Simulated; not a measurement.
# F on Zr(0001): change of the work function, part 2 of 4

How does F on the fcc site change the work function of Zr(0001) as the layer fills?

Plane-wave DFT, PBE, built-in PAW.

So far, work function, upper face (eV): step 2 (the clean slab) 4.17.

### Step 3. The covered slab, k-mesh 4×4×1, coverage 0.111 ML

System of this step: F/Zr(0001). The cell holds 37 atoms: 36 Zr and 1 F. Cell: a = 9.690 Å, b = 9.690 Å, c = 27.179 Å, α = 90.0°, β = 90.0°, γ = 60.0°. Vacuum lies along c.

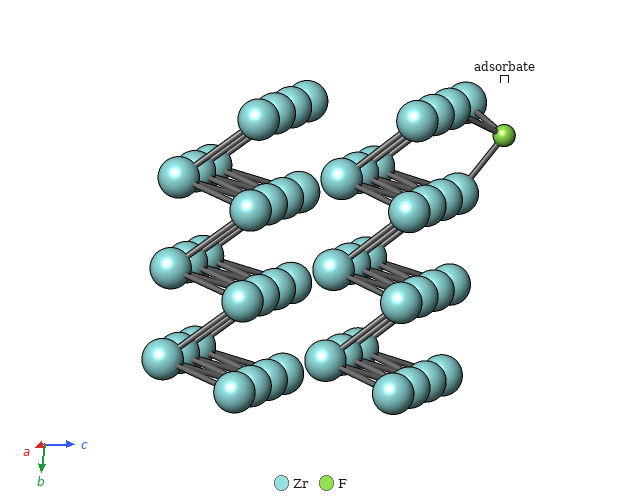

The cell of this step (zirconium light teal, fluorine green). Bonds to atoms that aren't drawn are left out. Some periodic images of atoms are drawn too.

The clean slab as it ended is repeated in the plane and the adsorbate is set on one face; the cell's size fixes the coverage, and the k-mesh shrinks with it to keep the sampling density about even. Adsorbate and upper layers relax, since the dipole depends on the height.

input.yaml reads:

```yaml
crystal:
  lattice:
    - [9.69, 0.0, 0.0]
    - [4.845, 8.3917861626, 0.0]
    - [0.0, 0.0, 27.1787878942]
  atoms:
    - { symbol: Zr, position: [0.2222222222, 0.2222222222, 0.3311405952] }
    - { symbol: Zr, position: [0.0, 0.0, 0.42579879] }
    - { symbol: Zr, position: [0.2222222222, 0.2222222222, 0.5241204666] }
    - { symbol: Zr, position: [0.0, 0.0, 0.6138836777] }
    - { symbol: Zr, position: [0.2222222222, 0.5555555556, 0.3311405952] }
    - { symbol: Zr, position: [0.0, 0.3333333333, 0.42579879] }
    - { symbol: Zr, position: [0.2222222222, 0.5555555556, 0.5241204666] }
    - { symbol: Zr, position: [0.0, 0.3333333333, 0.6138836777] }
    - { symbol: Zr, position: [0.2222222222, 0.8888888889, 0.3311405952] }
    - { symbol: Zr, position: [0.0, 0.6666666667, 0.42579879] }
    - { symbol: Zr, position: [0.2222222222, 0.8888888889, 0.5241204666] }
    - { symbol: Zr, position: [0.0, 0.6666666667, 0.6138836777] }
    - { symbol: Zr, position: [0.5555555556, 0.2222222222, 0.3311405952] }
    - { symbol: Zr, position: [0.3333333333, 0.0, 0.42579879] }
    - { symbol: Zr, position: [0.5555555556, 0.2222222222, 0.5241204666] }
    - { symbol: Zr, position: [0.3333333333, 0.0, 0.6138836777] }
    - { symbol: Zr, position: [0.5555555556, 0.5555555556, 0.3311405952] }
    - { symbol: Zr, position: [0.3333333333, 0.3333333333, 0.42579879] }
    - { symbol: Zr, position: [0.5555555556, 0.5555555556, 0.5241204666] }
    - { symbol: Zr, position: [0.3333333333, 0.3333333333, 0.6138836777] }
    - { symbol: Zr, position: [0.5555555556, 0.8888888889, 0.3311405952] }
    - { symbol: Zr, position: [0.3333333333, 0.6666666667, 0.42579879] }
    - { symbol: Zr, position: [0.5555555556, 0.8888888889, 0.5241204666] }
    - { symbol: Zr, position: [0.3333333333, 0.6666666667, 0.6138836777] }
    - { symbol: Zr, position: [0.8888888889, 0.2222222222, 0.3311405952] }
    - { symbol: Zr, position: [0.6666666667, 0.0, 0.42579879] }
    - { symbol: Zr, position: [0.8888888889, 0.2222222222, 0.5241204666] }
    - { symbol: Zr, position: [0.6666666667, 0.0, 0.6138836777] }
    - { symbol: Zr, position: [0.8888888889, 0.5555555556, 0.3311405952] }
    - { symbol: Zr, position: [0.6666666667, 0.3333333333, 0.42579879] }
    - { symbol: Zr, position: [0.8888888889, 0.5555555556, 0.5241204666] }
    - { symbol: Zr, position: [0.6666666667, 0.3333333333, 0.6138836777] }
    - { symbol: Zr, position: [0.8888888889, 0.8888888889, 0.3311405952] }
    - { symbol: Zr, position: [0.6666666667, 0.6666666667, 0.42579879] }
    - { symbol: Zr, position: [0.8888888889, 0.8888888889, 0.5241204666] }
    - { symbol: Zr, position: [0.6666666667, 0.6666666667, 0.6138836777] }
    - { symbol: F, position: [0.1111111111, 0.1111111111, 0.6688594048] }
kpoints:
  mp_grid: { grid: [4, 4, 1] }
hamiltonian:
  xc: pbe
scf:
  occupations: { method: fermi_dirac, width: 0.1 }
  convergence: { dr2_threshold: 1.0e-08 }
efield:
  axis: 3
  dipole_correction: true
  ramp_position: 0.97
  ramp_width: 0.06
relax:
  f_tol: 0.02
  max_steps: 60
  constraints:
    - { sites: [0, 1, 4, 5, 8, 9, 12, 13, 16, 17, 20, 21, 24, 25, 28, 29, 32, 33] }
output:
  write_potential: true
  write_density: true
  volumetric_format: npy
```

Started as:

```bash
dft run input.yaml --threads 4 --pin off --max-ram 16384MiB --backend cpu --events-out ev --progress --plain --runs-dir out
```

Numbers of over 12 decimals in the logs are rounded to 6 here.

What it wrote:

```text
[...]
Crystal: 37 atoms, lattice volume = 2210.081 Å³
Basis set: ecut = 420 eV, 43135 PW (Γ), exchange–correlation on 144×144×384 points (8 copies of the dense FFT grid, shifted against one another)
Bands: 264, of which v1, the nominal top of the filled ones, is band 220 counted from 1 (219 counted from 0)
Symmetry: 6 space group operations
[...]
k-points: 4 of 16 (time reversal used)
[...]
SCF iter   1: F=—  HF=-151413.109274 eV  |F-HF|=—  |Δ(HF+E_count)|=         —  Δρ=5.08e-3  dr2=7.08e0  ethr=1.77e-3  p=0.033 e·Å  D=2.66e-3 V/Å  ΔV_dip=-0.07 eV  dr2_dipole=4.23e-1  V_vac-E_F(+/−)=4.03/4.10 eV  ⟨swp⟩=10.2  Hψ=5121  notcnv=0
[...]
SCF iter  10: F=-151412.943242 eV  HF=-151412.943242 eV  |F-HF|=3.23e-9  |Δ(HF+E_count)|=   6.94e-8  Δρ=2.13e-7  dr2=3.06e-9  ethr=2.28e-12  p=0.015 e·Å  D=1.25e-3 V/Å  ΔV_dip=-0.03 eV  dr2_dipole=2.03e-10  V_vac-E_F(+/−)=4.14/4.18 eV  ⟨swp⟩=11.8  Hψ=8375  notcnv=0
SCF 1 converged in 10 iterations: F = -151412.943242 eV  dr2 = 3.06e-9
[...]
relax step   1: F+E_penalty+E_count = -151412.94324248 eV  Δ(F+E_penalty+E_count) = +0.000e0 eV  max|allowed force component| = 1.316e0 eV/Å  Δτ_max = 0.0000 Å  (10 SCF iters, accepted)
[...]
SCF iter   9: F=-151413.131813 eV  HF=-151413.131812 eV  |F-HF|=2.66e-8  |Δ(HF+E_count)|=   9.12e-8  Δρ=4.77e-7  dr2=6.08e-9  ethr=2.28e-12  p=0.057 e·Å  D=4.67e-3 V/Å  ΔV_dip=-0.13 eV  dr2_dipole=1.84e-11  V_vac-E_F(+/−)=4.05/4.18 eV  ⟨swp⟩=11.2  Hψ=9971  notcnv=0
SCF 2 converged in 9 iterations: F = -151413.131813 eV  dr2 = 6.08e-9
[...]
relax step   2: F+E_penalty+E_count = -151413.13181251 eV  Δ(F+E_penalty+E_count) = -1.886e-1 eV  max|allowed force component| = 3.921e-1 eV/Å  Δτ_max = 0.1948 Å  (9 SCF iters, accepted)
SCF iter   1: F=—  HF=-151413.197270 eV  |F-HF|=—  |Δ(HF+E_count)|=         —  Δρ=1.61e-3  dr2=5.75e-1  ethr=4.44e-4  p=0.057 e·Å  D=4.67e-3 V/Å  ΔV_dip=-0.13 eV  dr2_dipole=1.01e-1  V_vac-E_F(+/−)=4.05/4.18 eV  ⟨swp⟩=2.8  Hψ=1758  notcnv=0
[...]
SCF iter   9: F=-151413.166386 eV  HF=-151413.166386 eV  |F-HF|=1.11e-8  |Δ(HF+E_count)|=   5.19e-8  Δρ=3.55e-7  dr2=6.07e-9  ethr=2.28e-12  p=0.064 e·Å  D=5.24e-3 V/Å  ΔV_dip=-0.14 eV  dr2_dipole=4.95e-12  V_vac-E_F(+/−)=4.04/4.18 eV  ⟨swp⟩=10.0  Hψ=8711  notcnv=0
SCF 3 converged in 9 iterations: F = -151413.166386 eV  dr2 = 6.07e-9
[...]
relax step   3: F+E_penalty+E_count = -151413.16638606 eV  Δ(F+E_penalty+E_count) = -3.457e-2 eV  max|allowed force component| = 1.546e-1 eV/Å  Δτ_max = 0.0580 Å  (9 SCF iters, accepted)
[...]
relax step   4: F+E_penalty+E_count = -151413.16997049 eV  Δ(F+E_penalty+E_count) = -3.584e-3 eV  max|allowed force component| = 2.583e-2 eV/Å  Δτ_max = 0.0102 Å  (8 SCF iters, accepted)
SCF iter   1: F=—  HF=-151413.171269 eV  |F-HF|=—  |Δ(HF+E_count)|=         —  Δρ=2.72e-4  dr2=1.07e-2  ethr=2.30e-5  p=0.061 e·Å  D=4.98e-3 V/Å  ΔV_dip=-0.14 eV  dr2_dipole=3.53e-4  V_vac-E_F(+/−)=4.04/4.18 eV  ⟨swp⟩=2.0  Hψ=1665  notcnv=0
[...]
SCF iter   7: F=-151413.170579 eV  HF=-151413.170579 eV  |F-HF|=1.03e-8  |Δ(HF+E_count)|=   4.55e-8  Δρ=5.50e-7  dr2=9.73e-9  ethr=2.28e-12  p=0.061 e·Å  D=4.96e-3 V/Å  ΔV_dip=-0.13 eV  dr2_dipole=1.70e-10  V_vac-E_F(+/−)=4.04/4.18 eV  ⟨swp⟩=12.0  Hψ=8252  notcnv=0
SCF 5 converged in 7 iterations: F = -151413.170579 eV  dr2 = 9.73e-9
relax step   5: F+E_penalty+E_count = -151413.17057933 eV  Δ(F+E_penalty+E_count) = -6.088e-4 eV  max|allowed force component| = 5.896e-3 eV/Å  Δτ_max = 0.0069 Å  (7 SCF iters, accepted)
NSCF: frozen V_eff on 4 k-points
the search or the solves at the SCF's close seem to have found levels that the self-consistency loop had missed (the run counts 1). By its estimate they hold 2.39e-7 electrons. The energies and the density leave them out; if the run goes on with those levels, later outputs use occupations computed again with them
SCF converged after 7 iterations
Free energy (F): -151413.170579 eV
[...]
Internal energy: -151411.217963 eV  (E = F + TS)
E sigma→0 (E₀):  -151412.194271 eV
Entropy (-TS):   -1.952617 eV (-52.773 meV/atom)
Fermi energy:    2.903868 eV
Dipole field:    D = 0.004957 V/Å  (p = 0.060548 e·Å, saw-weighted, corrected)
Work function:   Φ+ = 4.0426 eV   Φ− = 4.1774 eV
[...]
--- Forces (eV/Å), atoms counted from 1 ---
  atom   1  Zr     0.01660945     0.00958947     0.46591112
  atom   2  Zr     0.00495906     0.00286312    -0.37349998
  atom   3  Zr     0.00269086     0.00155357    -0.00028421
  atom   4  Zr     0.00033816     0.00019523    -0.00135659
  atom   5  Zr    -0.00372298     0.00214946     0.45018485
  atom   6  Zr     0.00000000    -0.00572623    -0.37349998
  atom   7  Zr    -0.00123608     0.00071365    -0.00225343
  atom   8  Zr     0.00000000    -0.00039047    -0.00135659
  atom   9  Zr    -0.00000000    -0.01917895     0.46591112
  atom  10  Zr     0.00542069    -0.00312963    -0.54295500
  atom  11  Zr     0.00000000    -0.00310713    -0.00028421
  atom  12  Zr     0.00292667    -0.00168971     0.00111385
  atom  13  Zr    -0.00000000    -0.00429893     0.45018485
  atom  14  Zr    -0.00495906     0.00286312    -0.37349998
  atom  15  Zr     0.00000000    -0.00142730    -0.00225343
  atom  16  Zr    -0.00033816     0.00019523    -0.00135659
  atom  17  Zr     0.00372298     0.00214946     0.45018485
  atom  18  Zr    -0.03453789    -0.01994046    -0.43528318
  atom  19  Zr     0.00123608     0.00071365    -0.00225343
  atom  20  Zr     0.00221230     0.00127727     0.00200068
  atom  21  Zr    -0.00909443     0.00525067     0.43642643
  atom  22  Zr     0.00000000     0.03988092    -0.43528318
  atom  23  Zr     0.00510579    -0.00294783     0.00080297
  atom  24  Zr     0.00000000    -0.00255455     0.00200068
  atom  25  Zr    -0.01660945     0.00958947     0.46591112
  atom  26  Zr    -0.00000000     0.00625927    -0.54295500
  atom  27  Zr    -0.00269086     0.00155357    -0.00028421
  atom  28  Zr     0.00000000     0.00337942     0.00111385
  atom  29  Zr     0.00000000    -0.01050135     0.43642643
  atom  30  Zr     0.03453789    -0.01994046    -0.43528318
  atom  31  Zr    -0.00000000     0.00589566     0.00080297
  atom  32  Zr    -0.00221230     0.00127727     0.00200068
  atom  33  Zr     0.00909443     0.00525067     0.43642643
  atom  34  Zr    -0.00542069    -0.00312963    -0.54295500
  atom  35  Zr    -0.00510579    -0.00294783     0.00080297
  atom  36  Zr    -0.00292667    -0.00168971     0.00111385
  atom  37  F     -0.00000000    -0.00000000    -0.00237137
  max |Σ_I F_I| component: 5.11e-5 eV/Å
--- Band table (eV) ---
  k-point 0: bands = [... 216 lower, 2.9679, 2.9719, 2.9719, 2.9999, 3.0084, 3.0234, 3.0416, 3.0416, ... 40 higher]
  k-point 1: bands = [... 216 lower, 2.8045, 2.8611, 2.9010, 2.9055, 2.9444, 2.9638, 3.0259, 3.1049, ... 40 higher]
  k-point 2: bands = [... 216 lower, 2.7948, 2.8077, 2.8582, 2.9340, 2.9353, 2.9476, 2.9497, 3.0169, ... 40 higher]
  k-point 3: bands = [... 216 lower, 2.7530, 2.8003, 2.8566, 2.8702, 2.9001, 2.9240, 2.9488, 2.9629, ... 40 higher]
--- Relaxed structure (5 steps of the walk, 5 accepted, 0 SCFs on fresh bases) ---
  F+E_penalty+E_count = -151413.17057933 eV   max|allowed force component| = 5.896e-3 eV/Å
  atoms:
    - { symbol: Zr, position: [0.222222, 0.222222, 0.3311405952] }
    - { symbol: Zr, position: [1.1111101403313757e-11, 1.1111101403313758e-11, 0.42579879] }
    - { symbol: Zr, position: [0.221027, 0.221027, 0.525745] }
    - { symbol: Zr, position: [-0.00242536, -0.00242536, 0.615686] }
    - { symbol: Zr, position: [0.222222, 0.555556, 0.3311405952] }
    - { symbol: Zr, position: [1.1111084274872951e-11, 0.333333, 0.42579879] }
    - { symbol: Zr, position: [0.220770, 0.556281, 0.523192] }
    - { symbol: Zr, position: [-0.00242536, 0.338184, 0.615686] }
    - { symbol: Zr, position: [0.222222, 0.888889, 0.3311405952] }
    - { symbol: Zr, position: [-2.2222279572048365e-11, 0.666667, 0.42579879] }
    - { symbol: Zr, position: [0.221027, 0.891279, 0.525745] }
    - { symbol: Zr, position: [0.000496555, 0.666418, 0.613458] }
    - { symbol: Zr, position: [0.555556, 0.222222, 0.3311405952] }
    - { symbol: Zr, position: [0.333333, 1.1111101403313758e-11, 0.42579879] }
    - { symbol: Zr, position: [0.556281, 0.220770, 0.523192] }
    - { symbol: Zr, position: [0.338184, -0.00242536, 0.615686] }
    - { symbol: Zr, position: [0.555556, 0.555556, 0.3311405952] }
    - { symbol: Zr, position: [0.333333, 0.333333, 0.42579879] }
    - { symbol: Zr, position: [0.556281, 0.556281, 0.523192] }
    - { symbol: Zr, position: [0.335896, 0.335896, 0.613128] }
    - { symbol: Zr, position: [0.555556, 0.888889, 0.3311405952] }
    - { symbol: Zr, position: [0.333333, 0.666667, 0.42579879] }
    - { symbol: Zr, position: [0.556037, 0.888648, 0.523392] }
    - { symbol: Zr, position: [0.335896, 0.661541, 0.613128] }
    - { symbol: Zr, position: [0.888889, 0.222222, 0.3311405952] }
    - { symbol: Zr, position: [0.666667, -2.2222234688031943e-11, 0.42579879] }
    - { symbol: Zr, position: [0.891279, 0.221027, 0.525745] }
    - { symbol: Zr, position: [0.666418, 0.000496555, 0.613458] }
    - { symbol: Zr, position: [0.888889, 0.555556, 0.3311405952] }
    - { symbol: Zr, position: [0.666667, 0.333333, 0.42579879] }
    - { symbol: Zr, position: [0.888648, 0.556037, 0.523392] }
    - { symbol: Zr, position: [0.661541, 0.335896, 0.613128] }
    - { symbol: Zr, position: [0.888889, 0.888889, 0.3311405952] }
    - { symbol: Zr, position: [0.666667, 0.666667, 0.42579879] }
    - { symbol: Zr, position: [0.888648, 0.888648, 0.523392] }
    - { symbol: Zr, position: [0.666418, 0.666418, 0.613458] }
    - { symbol: F, position: [0.111111, 0.111111, 0.660537] }
```

It took 11 min on 4 threads of Arm Neoverse V1, shared host; peak memory 9.4 GiB.

This run has no spin polarisation although its electron count is odd.

Step by step:

| step | energy less that of the first step (eV) | largest force component (eV/Å) |
| --- | --- | --- |
| 1 | 0.0000 | 1.3156 |
| 2 | -0.1886 | 0.3921 |
| 3 | -0.2231 | 0.1546 |
| 4 | -0.2267 | 0.0258 |
| 5 | -0.2273 | 0.0059 |

Forces are held to the 6 operations that the run works with; a distortion that breaks them can't arise in this run.

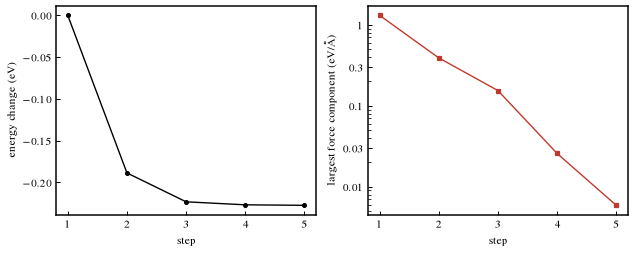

Energy and largest force along the relaxation.

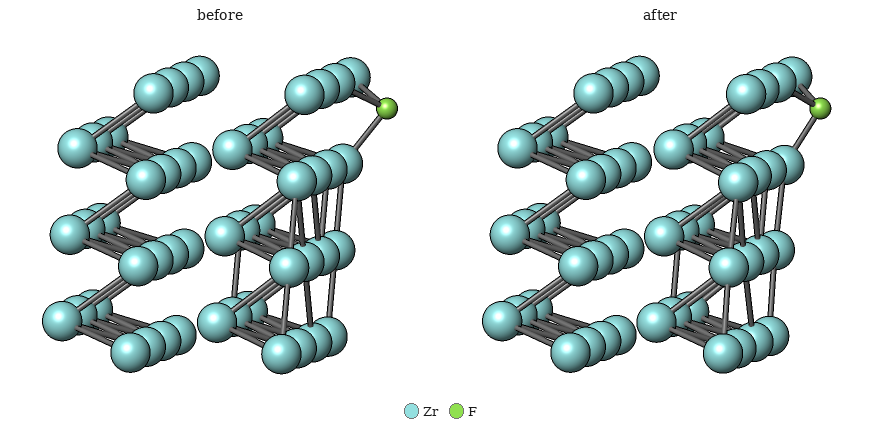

Before and after, at one scale. Bonds to atoms that aren't drawn are left out.

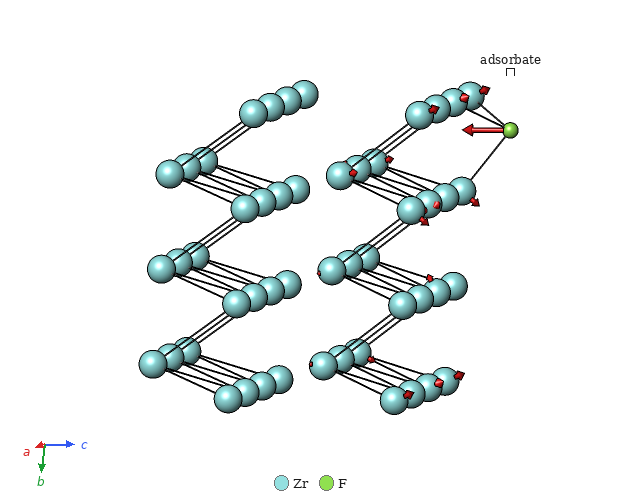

Displacements in the relaxation, exaggerated; the longest in the cell stands for 0.23 Å. Bonds to atoms that aren't drawn are left out. Some periodic images of atoms are drawn too.

The atoms that moved most (Å):

| atom | dx | dy | dz | length |
| --- | --- | --- | --- | --- |
| F37 | 0.000 | 0.000 | -0.226 | 0.226 |
| Zr4 | -0.035 | -0.020 | 0.049 | 0.064 |
| Zr16 | 0.035 | -0.020 | 0.049 | 0.064 |
| Zr8 | 0.000 | 0.041 | 0.049 | 0.064 |
| Zr27 | 0.017 | -0.010 | 0.044 | 0.048 |
| Zr3 | -0.017 | -0.010 | 0.044 | 0.048 |
| Zr11 | 0.000 | 0.020 | 0.044 | 0.048 |
| Zr32 | -0.037 | 0.022 | -0.021 | 0.048 |

Final coordinates:

```xyz
37
Lattice="9.6900 0.0000 0.0000 4.8450 8.3918 0.0000 0.0000 0.0000 27.1788" Properties=species:S:1:pos:R:3
Zr    3.2300    1.8648    9.0000
Zr    0.0000    0.0000   11.5727
Zr    3.2126    1.8548   14.2891
Zr   -0.0353   -0.0204   16.7336
Zr    4.8450    4.6621    9.0000
Zr    1.6150    2.7973   11.5727
Zr    4.8344    4.6682   14.2197
Zr    1.6150    2.8380   16.7336
Zr    6.4600    7.4594    9.0000
Zr    3.2300    5.5945   11.5727
Zr    6.4600    7.4794   14.2891
Zr    3.2336    5.5924   16.6730
Zr    6.4600    1.8648    9.0000
Zr    3.2300    0.0000   11.5727
Zr    6.4600    1.8527   14.2197
Zr    3.2653   -0.0204   16.7336
Zr    8.0750    4.6621    9.0000
Zr    4.8450    2.7973   11.5727
Zr    8.0856    4.6682   14.2197
Zr    4.8823    2.8188   16.6641
Zr    9.6900    7.4594    9.0000
Zr    6.4600    5.5945   11.5727
Zr    9.6935    7.4573   14.2252
Zr    6.4600    5.5515   16.6641
Zr    9.6900    1.8648    9.0000
Zr    6.4600    0.0000   11.5727
Zr    9.7074    1.8548   14.2891
Zr    6.4600    0.0042   16.6730
Zr   11.3050    4.6621    9.0000
Zr    8.0750    2.7973   11.5727
Zr   11.3050    4.6661   14.2252
Zr    8.0377    2.8188   16.6641
Zr   12.9200    7.4594    9.0000
Zr    9.6900    5.5945   11.5727
Zr   12.9165    7.4573   14.2252
Zr    9.6864    5.5924   16.6730
F     1.6150    0.9324   17.9526
```

Numbers from this step:

| Quantity | Value |
| --- | --- |
| energy at zero smearing | -151412.1943 eV |
| work function, upper face | 4.043 eV |
| work function, lower face | 4.177 eV |
| dipole along the normal | 0.06055 e·Å |
| step between the vacuum levels | -0.1347 eV |

Running mean over 2.573 Å of the planar mean; the ramp of the sawtooth is left out. The electron's electrostatic potential energy less the Fermi level by z:

| z (Å) | electron's electrostatic potential energy less the Fermi level (eV) |
| --- | --- |
| 4 | 4.17 |
| 6 | 3.91 |
| 8 | -5.12 |
| 10 | -8.32 |
| 12 | -8.16 |
| 14 | -8.23 |
| 16 | -9.03 |
| 18 | -2.95 |
| 20 | 3.91 |
| 22 | 4.04 |
| 24 | 4.04 |

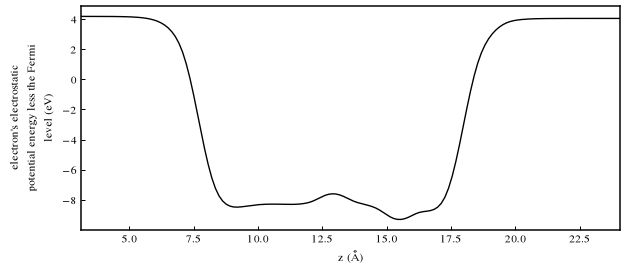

Electron's electrostatic potential energy less the Fermi level, plotted against z.

The relaxation took 5 steps and lowered the energy by 0.23 eV; the largest force on the free atoms ends at 0.0059 eV/Å.

The covered face has 4.04 eV, -0.12 eV against the clean one; the bare back face has moved by -0.00 eV, a measure of how thin the slab is.

(Part 2 of 4 ends here.)

[Logs are printed without paths, hosts, clocks, repeated set-up lines and the standing remarks that a program may print on its own settings, such as how far it seeks lower states.]

[Hosts, paths, dates, database ids (printed as entryN), source tags and the programs' standing remarks are cut or masked in the printed files.]

[Maps of the electrostatic potential energy from the program leave out the sawtooth potential of an applied field or a dipole correction, so their vacuum need not be flat; planar profiles and work functions include it.]
